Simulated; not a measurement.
# TlOs2: one candidate structure, part 2 of 2

Aim: relax TlOs2 from this start, random cell with space group P4/mbm (No. 127), and see where it ends.

DFT PBE, scalar-relativistic, plane waves, PAW.

### Step 3. The relaxation

input.yaml reads:

```yaml
crystal:
  lattice:
    - [4.9754694569, 0.0, 0.0]
    - [0.0, 4.9754694569, 0.0]
    - [0.0, 0.0, 5.2605837205]
  atoms:
    - { symbol: Tl, position: [0.0, 0.5, 0.5] }
    - { symbol: Tl, position: [0.5, 0.0, 0.5] }
    - { symbol: Os, position: [0.8223538946, 0.6776461054, 0.0] }
    - { symbol: Os, position: [0.3223538946, 0.8223538946, 0.0] }
    - { symbol: Os, position: [0.6776461054, 0.1776461054, 0.0] }
    - { symbol: Os, position: [0.1776461054, 0.3223538946, 0.0] }
basis:
  ecutwfc: 420
kpoints:
  mp_grid: { grid: [8, 8, 8] }
hamiltonian:
  xc: pbe
scf:
  occupations: { method: gaussian, width: 0.1 }
output:
  forces: true
  stress: true
  eigenvalues: true
relax:
  adjacent_minimum: "off"
  f_tol: 0.01
  max_steps: 80
  cell: { stress_tol: 0.05 }
```

The run is started by

```console
$ dft run input.yaml --threads 1 --pin off --max-ram 2560MiB --backend cpu --events-out ev --progress --plain --runs-dir out
```

Output:

```text
Warning: RAYON_NUM_THREADS=1 ignored (pool sized by the plan → 1); use --threads N
Engine: dft, aarch64-unknown-linux-gnu
Pseudopotentials: kind: paw
Pseudopotential: Tl, paw, valence charge 13, recommended cutoff 420 eV (normal), Tl.paw
Pseudopotential: Os, paw, valence charge 16, recommended cutoff 420 eV (normal), Os.paw
Functional definition: PBE
  parameter kappa = 0.804
  parameter beta = 0.06672455060314922
  exchange = pbe_x(kappa = kappa, mu = beta*pi^2/3)
  correlation = pbe_c(beta = beta)
Crystal: 6 atoms, lattice volume = 130.227 Å³
Basis set: ecut = 420 eV, 2581 PW (Γ), exchange–correlation on 72×72×72 points (8 copies of the dense FFT grid, shifted against one another)
Bands: 54, of which v1, the nominal top of the filled ones, is band 45 counted from 1 (44 counted from 0)
Symmetry: 16 space group operations
Space group: P4/mbm (ITA 127), of the structure as read, at distance tolerance 5.1e-5 Å
k-points: 75 of 512
Non-local potential: Tl, projectors of the file, l = 0: 2, l = 1: 2, l = 2: 2, l = 3: 1
Non-local potential: Os, projectors of the file, l = 0: 3, l = 1: 2, l = 2: 2, l = 3: 1
PAW form: soft (Blöchl's): semilocal exchange-correlation on the pseudo side does not see the compensation charge
PAW one-centre angular grid: Tl, 590 points (default); XC on 64 Gauss nodes
PAW one-centre angular grid: Os, 590 points (default); XC on 64 Gauss nodes
Initial density: superposition of atomic densities (neutral atoms: chi_scale 0, normalization atom), corrected by the library's trained network
Initial wavefunctions: pseudopotential atomic-orbital guess
Functional: x = pbe(κ = 0.804, μ = 0.2195149727645171), c = pbe(β = 0.06672455060314922)
SCF iter   1: F=—  HF=-68419.501785 eV  |F-HF|=—  |Δ(HF+E_count)|=         —  Δρ=1.02e-2  dr2=1.15e-1  ethr=1.77e-3  ⟨swp⟩=5.8  Hψ=13880  notcnv=0
preconditioner: auto → LDOS  [metal: Δε(μ)=0.005 eV  Ē_g=7.889 eV  σ=0.100 eV  W_gap=0.03  n_scr=32 (ndim 8)  ℏωp=24.8 eV  f_vac=0.030  D(μ)=4.74/eV (n_scr^D=32)  β→1.0]
SCF iter   2: F=—  HF=-68419.485799 eV  |F-HF|=—  |Δ(HF+E_count)|=   1.60e-2  Δρ=4.11e-3  dr2=1.70e-2  ethr=1.27e-4  ⟨swp⟩=2.2  Hψ=7111  notcnv=0  defer=95
SCF iter   3: F=—  HF=-68419.480700 eV  |F-HF|=—  |Δ(HF+E_count)|=   5.10e-3  Δρ=9.00e-4  dr2=1.04e-3  ethr=1.89e-5  ⟨swp⟩=2.0  Hψ=7112  notcnv=0  defer=95
SCF iter   4: F=—  HF=-68419.480403 eV  |F-HF|=—  |Δ(HF+E_count)|=   2.97e-4  Δρ=1.57e-4  dr2=2.81e-5  ethr=1.15e-6  ⟨swp⟩=2.9  Hψ=7503  notcnv=0  defer=95
SCF iter   5: F=—  HF=-68419.480398 eV  |F-HF|=—  |Δ(HF+E_count)|=   4.85e-6  Δρ=4.05e-5  dr2=1.40e-6  ethr=3.12e-8  ⟨swp⟩=2.1  Hψ=6274  notcnv=0  defer=95
SCF iter   6: F=-68419.480399 eV  HF=-68419.480399 eV  |F-HF|=3.18e-8  |Δ(HF+E_count)|=   4.05e-7  Δρ=7.23e-6  dr2=4.00e-8  ethr=1.11e-10  ⟨swp⟩=9.2  Hψ=17100  notcnv=0
SCF 1 converged in 6 iterations: F = -68419.480399 eV  dr2 = 4.00e-8
relax step   1: F+E_penalty+E_count = -68419.48039855 eV  Δ(F+E_penalty+E_count) = +0.000e0 eV  max|allowed force component| = 1.197e-1 eV/Å  Δτ_max = 0.0000 Å  P = -0.219 GPa  Ω = 130.227 Å³  (6 SCF iters, dr2 threshold 1.00e-7 eV, accepted)
Crystal: 6 atoms, lattice volume = 129.195 Å³
Basis set: ecut = 420 eV, 2541 PW (Γ), exchange–correlation on 72×72×72 points (8 copies of the dense FFT grid, shifted against one another)
Initial density: handed on by an earlier stage of this run
Initial wavefunctions: those handed on with the density
iter 1 solved again at ethr=1.65e-6 eV; its pass at ethr=3.10e-3 eV (dr2=1.49e-3 eV) is discarded
SCF iter   1: F=—  HF=-68419.487427 eV  |F-HF|=—  |Δ(HF+E_count)|=         —  Δρ=1.32e-3  dr2=1.52e-3  ethr=1.65e-6  ⟨swp⟩=2.1  Hψ=19411  notcnv=0
preconditioner: auto → LDOS  [metal: Δε(μ)=0.002 eV  Ē_g=7.936 eV  σ=0.100 eV  W_gap=0.01  n_scr=32 (ndim 8)  ℏωp=24.9 eV  f_vac=0.028  D(μ)=5.36/eV (n_scr^D=40)  β→1.0]
SCF iter   2: F=—  HF=-68419.487170 eV  |F-HF|=—  |Δ(HF+E_count)|=   2.57e-4  Δρ=2.79e-4  dr2=5.55e-5  ethr=1.65e-6  ⟨swp⟩=2.0  Hψ=6182  notcnv=0
SCF iter   3: F=—  HF=-68419.487174 eV  |F-HF|=—  |Δ(HF+E_count)|=   4.37e-6  Δρ=1.11e-4  dr2=1.36e-5  ethr=6.17e-8  ⟨swp⟩=2.1  Hψ=7045  notcnv=0
SCF iter   4: F=—  HF=-68419.487169 eV  |F-HF|=—  |Δ(HF+E_count)|=   4.82e-6  Δρ=3.68e-5  dr2=1.29e-6  ethr=1.51e-8  ⟨swp⟩=2.1  Hψ=5298  notcnv=0
SCF iter   5: F=-68419.487169 eV  HF=-68419.487169 eV  |F-HF|=7.33e-8  |Δ(HF+E_count)|=   4.19e-7  Δρ=8.78e-6  dr2=8.58e-8  ethr=6.67e-10  ⟨swp⟩=4.6  Hψ=13180  notcnv=0
SCF 2 converged in 5 iterations: F = -68419.487169 eV  dr2 = 8.58e-8
relax step   2: F+E_penalty+E_count = -68419.48716867 eV  Δ(F+E_penalty+E_count) = -6.770e-3 eV  max|allowed force component| = 1.064e-2 eV/Å  Δτ_max = 0.0120 Å  P = +0.215 GPa  Ω = 129.195 Å³  energy of the carried Pulay correction = +3.811e-4 eV  (5 SCF iters, dr2 threshold 6.00e-7 eV, accepted)
Crystal: 6 atoms, lattice volume = 129.449 Å³
Basis set: ecut = 420 eV, 2557 PW (Γ), exchange–correlation on 72×72×72 points (8 copies of the dense FFT grid, shifted against one another)
iter 1 solved again at ethr=8.69e-8 eV; its pass at ethr=3.10e-3 eV (dr2=7.82e-5 eV) is discarded
SCF iter   1: F=—  HF=-68419.487147 eV  |F-HF|=—  |Δ(HF+E_count)|=         —  Δρ=2.15e-4  dr2=6.19e-5  ethr=8.69e-8  ⟨swp⟩=3.0  Hψ=18810  notcnv=0
preconditioner: auto → LDOS  [metal: Δε(μ)=0.010 eV  Ē_g=7.928 eV  σ=0.100 eV  W_gap=0.05  n_scr=32 (ndim 8)  ℏωp=24.9 eV  f_vac=0.029  D(μ)=5.56/eV (n_scr^D=40)  β→1.0]
SCF iter   2: F=—  HF=-68419.487145 eV  |F-HF|=—  |Δ(HF+E_count)|=   1.13e-6  Δρ=8.12e-5  dr2=5.62e-6  ethr=6.88e-8  ⟨swp⟩=2.0  Hψ=6200  notcnv=0
SCF iter   3: F=—  HF=-68419.487144 eV  |F-HF|=—  |Δ(HF+E_count)|=   1.38e-6  Δρ=2.50e-5  dr2=8.50e-7  ethr=6.25e-9  ⟨swp⟩=2.2  Hψ=6577  notcnv=0
SCF iter   4: F=-68419.487144 eV  HF=-68419.487144 eV  |F-HF|=3.72e-8  |Δ(HF+E_count)|=   2.90e-7  Δρ=6.13e-6  dr2=4.94e-8  ethr=3.19e-10  ⟨swp⟩=5.0  Hψ=14710  notcnv=0
SCF 3 converged in 4 iterations: F = -68419.487144 eV  dr2 = 4.94e-8
relax step   3: F+E_penalty+E_count = -68419.48714371 eV  Δ(F+E_penalty+E_count) = +2.496e-5 eV  max|allowed force component| = 7.471e-3 eV/Å  Δτ_max = 0.0013 Å  P = -0.267 GPa  Ω = 129.449 Å³  energy of the carried Pulay correction = +2.870e-4 eV  (4 SCF iters, dr2 threshold 2.87e-7 eV, accepted)
Crystal: 6 atoms, lattice volume = 129.247 Å³
iter 1 solved again at ethr=4.38e-9 eV; its pass at ethr=3.10e-3 eV (dr2=3.94e-6 eV) is discarded
SCF iter   1: F=—  HF=-68419.487416 eV  |F-HF|=—  |Δ(HF+E_count)|=         —  Δρ=6.77e-5  dr2=5.08e-6  ethr=4.38e-9  ⟨swp⟩=3.0  Hψ=18748  notcnv=0
preconditioner: auto → LDOS  [metal: Δε(μ)=0.011 eV  Ē_g=7.939 eV  σ=0.100 eV  W_gap=0.06  n_scr=32 (ndim 8)  ℏωp=24.9 eV  f_vac=0.028  D(μ)=5.52/eV (n_scr^D=40)  β→1.0]
SCF iter   2: F=—  HF=-68419.487423 eV  |F-HF|=—  |Δ(HF+E_count)|=   6.64e-6  Δρ=3.08e-5  dr2=9.01e-7  ethr=4.38e-9  ⟨swp⟩=2.0  Hψ=7157  notcnv=0
SCF iter   3: F=-68419.487423 eV  HF=-68419.487423 eV  |F-HF|=2.31e-8  |Δ(HF+E_count)|=   2.97e-7  Δρ=6.29e-6  dr2=4.07e-8  ethr=3.25e-10  ⟨swp⟩=5.0  Hψ=13998  notcnv=0
SCF 4 converged in 3 iterations: F = -68419.487423 eV  dr2 = 4.07e-8
relax step   4: F+E_penalty+E_count = -68419.48742263 eV  Δ(F+E_penalty+E_count) = -2.789e-4 eV  max|allowed force component| = 1.313e-3 eV/Å  Δτ_max = 0.0003 Å  P = +0.001 GPa  Ω = 129.247 Å³  energy of the carried Pulay correction = +3.618e-4 eV  (3 SCF iters, dr2 threshold 2.92e-7 eV, accepted)
Initial wavefunctions: pseudopotential atomic-orbital guess (no wavefunctions were taken with the density)
iter 1 solved again at ethr=4.93e-8 eV; its pass at ethr=3.10e-3 eV (dr2=4.44e-5 eV) is discarded
SCF iter   1: F=—  HF=-68419.487075 eV  |F-HF|=—  |Δ(HF+E_count)|=         —  Δρ=2.26e-5  dr2=1.33e-7  ethr=4.93e-8  ⟨swp⟩=3.9  Hψ=25018  notcnv=0
SCF iter   2: F=—  HF=-68419.487079 eV  |F-HF|=—  |Δ(HF+E_count)|=   4.24e-6  Δρ=6.10e-6  dr2=3.67e-8  ethr=1.48e-10  ⟨swp⟩=2.0  Hψ=7458  notcnv=0
SCF iter   3: F=—  HF=-68419.487079 eV  |F-HF|=—  |Δ(HF+E_count)|=   1.37e-8  Δρ=1.35e-6  dr2=1.72e-9  ethr=4.08e-11  ⟨swp⟩=2.0  Hψ=6367  notcnv=0
SCF iter   4: F=—  HF=-68419.487079 eV  |F-HF|=—  |Δ(HF+E_count)|=  2.47e-10  Δρ=2.64e-7  dr2=7.41e-11  ethr=1.91e-12  ⟨swp⟩=2.0  Hψ=6252  notcnv=0
SCF iter   5: F=-68419.487079 eV  HF=-68419.487079 eV  |F-HF|=2.91e-11  |Δ(HF+E_count)|=  1.46e-11  Δρ=6.64e-8  dr2=4.34e-12  ethr=1.00e-12  ⟨swp⟩=4.5  Hψ=13062  notcnv=0
SCF 5 converged in 5 iterations: F = -68419.487079 eV  dr2 = 4.34e-12
relax step   5: F+E_penalty+E_count = -68419.48707878 eV  Δ(F+E_penalty+E_count) = +3.438e-4 eV  max|allowed force component| = 1.336e-3 eV/Å  Δτ_max = 0.0000 Å  P = +0.003 GPa  Ω = 129.247 Å³  stress off target by 8.31e-3 GPa  SCF on the basis re-selected at this cell (its energy is not comparable with the rows above)  (5 SCF iters)
basis re-selected at this cell: Δ(F+E_penalty+E_count) = +3.438e-4 eV, ΔP = +0.002 GPa vs the last step (what re-selecting the basis moved, of the pressure what is left beyond the Pulay correction that the steps carried, after the strain that the cell walked since its last selection, with what the two solves' SCF thresholds leave and, on support functions, any second-order correction that the steps lacked; it is no measure of the basis error at this ecutwfc). This SCF's stress stands 8.31e-3 GPa from its target on what of the cell is left free (relax.cell.stress_tol is 5.00e-2 GPa) and its largest allowed force component is 1.34e-3 eV/Å (relax.f_tol is 1.00e-2 eV/Å): within both
SCF converged after 5 iterations
Free energy (F): -68419.487079 eV
Harris-Foulkes:  -68419.487079 eV  (|F-HF|=2.91e-11)
Internal energy: -68419.459471 eV  (E = F + TS)
E sigma→0 (E₀):  -68419.473275 eV
Entropy (-TS):   -0.027608 eV (-4.601 meV/atom)
Fermi energy:    15.126696 eV
--- Per-component energies (eV) ---
  E_band       = -768.031496
  E_kinetic    = 2919.880745
  E_local      = -8041.651419  (includes V_loc(G=0)·N_el)
  E_nonlocal   = 629.720090
  E_hartree    = 3264.049899
  E_xc         = -1521.180397
  E_vxc        = -1411.315845  (∫ρ·V_xc dr)
  E_paw        = -56381.580684  (= ΣΔE_a)
  E_vpaw       = -1392.764617  (= ΣTr[D̂ρ^β])
  E_aug_tail   = -0.000166  (compensation charges beyond the density's cutoff)
  E_ewald      = -9288.697539
  E_smearing   = -0.027608  (= −TS)
  E_closure    = 0.000000  (closes the sum)
  Σ components = -68419.487079   (vs F -68419.487079, Δ=0.00e0)
--- Forces (eV/Å), atoms counted from 1 ---
  atom   1  Tl     0.00000000    -0.00000000     0.00000000
  atom   2  Tl     0.00000000     0.00000000     0.00000000
  atom   3  Os    -0.00133642     0.00133642     0.00000000
  atom   4  Os    -0.00133642    -0.00133642     0.00000000
  atom   5  Os     0.00133642     0.00133642     0.00000000
  atom   6  Os     0.00133642    -0.00133642     0.00000000
  max |Σ_I F_I| component: 6.94e-17 eV/Å
--- Stress (GPa, compression-positive) ---
        0.000155       0.000000       0.000000
        0.000000       0.000155       0.000000
        0.000000       0.000000       0.008312
  P = ⅓ Tr σ = 0.0029 GPa (0.029 kbar)
--- Band table (eV; the first three rows and the last of 75) ---
  k-point 0: bands = ["-70.8284", "-70.7270", "-70.7270", "-70.7082", "-31.0241", "-30.4939", "-30.4939", "-30.4935", "-30.3167", "-30.2044", "-30.1625", "-30.1625", "-30.1325", "-29.7030", "-29.7030", "-29.6807", "3.3669", "3.3922", "3.5582", "3.6209", "3.6209", "3.6685", "3.7557", "3.7557", "3.8801", "4.0227", "5.5865", "8.6761", "9.8880", "10.1883", "10.1886", "10.1886", "10.6188", "11.7737", "12.4248", "12.5639", "12.5639", "12.5697", "12.5697", "12.9519", "13.3037", "14.5158", "14.5158", "14.5826", "14.5841", "15.2621", "16.3101", "16.3360", "16.4493", "16.4493", "18.1306", "18.1306", "19.1054", "19.8437"]
  k-point 1: bands = ["-70.8284", "-70.7270", "-70.7270", "-70.7082", "-31.0241", "-30.4939", "-30.4939", "-30.4935", "-30.3168", "-30.2043", "-30.1624", "-30.1624", "-30.1327", "-29.7030", "-29.7030", "-29.6807", "3.3712", "3.4082", "3.5562", "3.6074", "3.6074", "3.6552", "3.7569", "3.7569", "3.8799", "4.0234", "5.6779", "8.5706", "9.5545", "10.2158", "10.2158", "10.6112", "10.7023", "11.7743", "12.4240", "12.4267", "12.4267", "12.5419", "12.7844", "12.7844", "13.3010", "14.4683", "14.5307", "14.5307", "14.5981", "15.2390", "16.3128", "16.4403", "16.4403", "17.1281", "17.9322", "17.9322", "18.2199", "19.9186"]
  k-point 2: bands = ["-70.8284", "-70.7270", "-70.7270", "-70.7082", "-31.0239", "-30.4939", "-30.4939", "-30.4935", "-30.3172", "-30.2042", "-30.1623", "-30.1623", "-30.1329", "-29.7030", "-29.7030", "-29.6807", "3.3811", "3.4450", "3.5515", "3.5740", "3.5740", "3.6245", "3.7613", "3.7613", "3.8796", "4.0252", "5.9553", "8.2390", "9.2618", "10.2809", "10.2809", "10.5916", "11.5210", "11.7758", "11.8225", "12.2552", "12.2552", "12.4222", "13.2231", "13.2231", "13.2946", "14.4361", "14.5637", "14.5637", "14.6358", "15.1541", "16.3192", "16.4141", "16.4141", "16.8193", "17.2297", "17.2297", "18.6541", "20.1428"]
  k-point 74: bands = ["-70.7681", "-70.7681", "-70.7274", "-70.7274", "-30.6204", "-30.6204", "-30.3719", "-30.3719", "-30.2247", "-30.2247", "-30.1638", "-30.1638", "-30.0783", "-30.0783", "-29.8521", "-29.8521", "3.4598", "3.4598", "3.4973", "3.4973", "3.7453", "3.7453", "3.7570", "3.7570", "3.7818", "3.7818", "8.5205", "8.5205", "9.4639", "9.4639", "10.0185", "10.0185", "11.1672", "11.1672", "12.2800", "12.2800", "12.6379", "12.6379", "13.6844", "13.6844", "14.2239", "14.2239", "14.3087", "14.3087", "14.4988", "14.4988", "14.9284", "14.9284", "15.1153", "15.1153", "15.8312", "15.8312", "19.2334", "19.2334"]
--- Relaxed structure (4 steps of the walk, 4 accepted, 1 SCFs on fresh bases) ---
  F+E_penalty+E_count = -68419.48707878 eV   max|allowed force component| = 1.336e-3 eV/Å   (the final SCF, on the basis selected at the relaxed cell)
  cell:  # Å, volume = 129.2470 Å³
    - [4.977709451392179, 7.089328965263336e-35, 0.0]
    - [-2.3631096550877788e-35, 4.977709451392179, 0.0]
    - [0.0, 0.0, 5.216286445624146]
  atoms:
    - { symbol: Tl, position: [-1.7069579245482276e-19, 0.49999999999999994, 0.49999999999999994] }
    - { symbol: Tl, position: [0.49999999999999994, -5.901716228491194e-20, 0.49999999999999994] }
    - { symbol: Os, position: [0.8205117926103829, 0.679488207389617, 0.0] }
    - { symbol: Os, position: [0.320511792610383, 0.8205117926103829, 0.0] }
    - { symbol: Os, position: [0.679488207389617, 0.17948820738961702, 0.0] }
    - { symbol: Os, position: [0.17948820738961702, 0.320511792610383, 0.0] }
```

It took 2.2 min on 1 thread of Arm Neoverse V2, shared host; peak memory 0.63 GiB.

The steps of the relaxation:

| step | energy from step 1 (eV/cell) | largest force component (eV/Å) | pressure (GPa) | volume (Å³) |
| --- | --- | --- | --- | --- |
| 1 | 0.0000 | 0.1197 | -0.22 | 130.23 |
| 2 | -0.0068 | 0.0106 | 0.21 | 129.19 |
| 3 | -0.0067 | 0.0075 | -0.27 | 129.45 |
| 4 | -0.0070 | 0.0013 | 0.00 | 129.25 |
| 5 | -0.0067 | 0.0013 | 0.00 | 129.25 |

Step 1 is the start. Step 5 repeats the geometry before it on a plane-wave basis chosen anew for that cell, so its energy need not be comparable with the rows above.

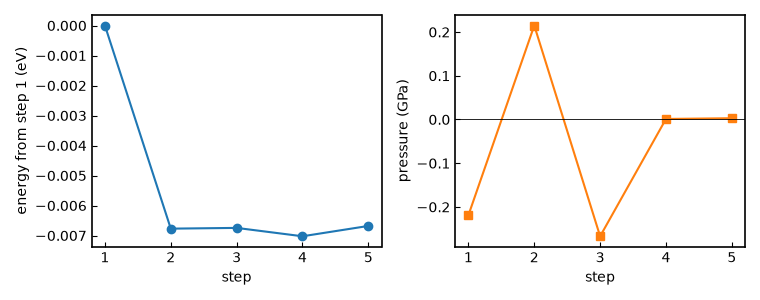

Energy and pressure along the relaxation.

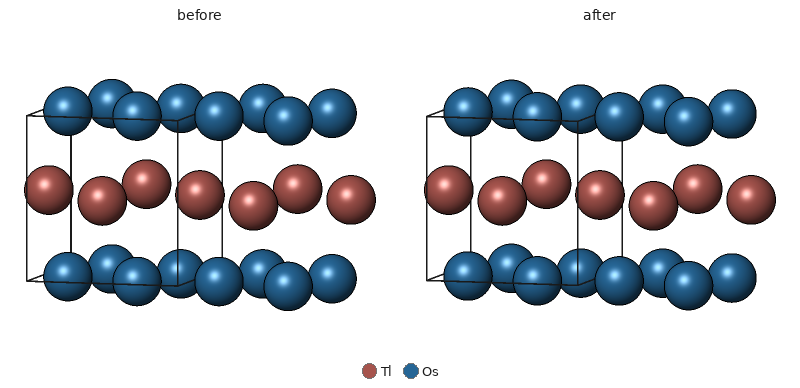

Before and after, at one scale. The change is too small to see at this scale.

|  | before | after | change |
| --- | --- | --- | --- |
| a (Å) | 4.975 | 4.978 | 0.0 % |
| b (Å) | 4.975 | 4.978 | 0.0 % |
| c (Å) | 5.261 | 5.216 | -0.8 % |
| volume (Å³/atom) | 21.70 | 21.54 | -0.8 % |
| shortest distance (Å) | 2.500 | 2.527 | +1.1 % |
| space group (0.01 Å) | P4/mbm | P4/mbm | same |

Forces and stress were held to the start's 16 operations: a distortion of lower symmetry was not tested.

### Step 4. Results

What follows sums up all 2 parts. Changes of volume or cell count from the first structure of part 1.

Formation energies count from the elements, computed with the same settings in runs not shown here.

| quantity | value |
| --- | --- |
| cell | a = 4.978 Å, b = 4.978 Å, c = 5.216 Å, α = 90.00°, β = 90.00°, γ = 90.00° |
| space group | P4/mbm (No. 127) |
| volume | 21.54 Å³/atom |
| gap on the mesh | none (metal) |
| formation energy from the elements | +1.170 eV/atom |

The space group stayed P4/mbm, and from the first guess the volume went from 19.48 to 21.54 Å³/atom. The formation energy of +1.17 eV/atom is positive, so the elements lie lower than this structure; another structure of the compound can lie lower. Spin-orbit coupling is left out for Os, Tl.
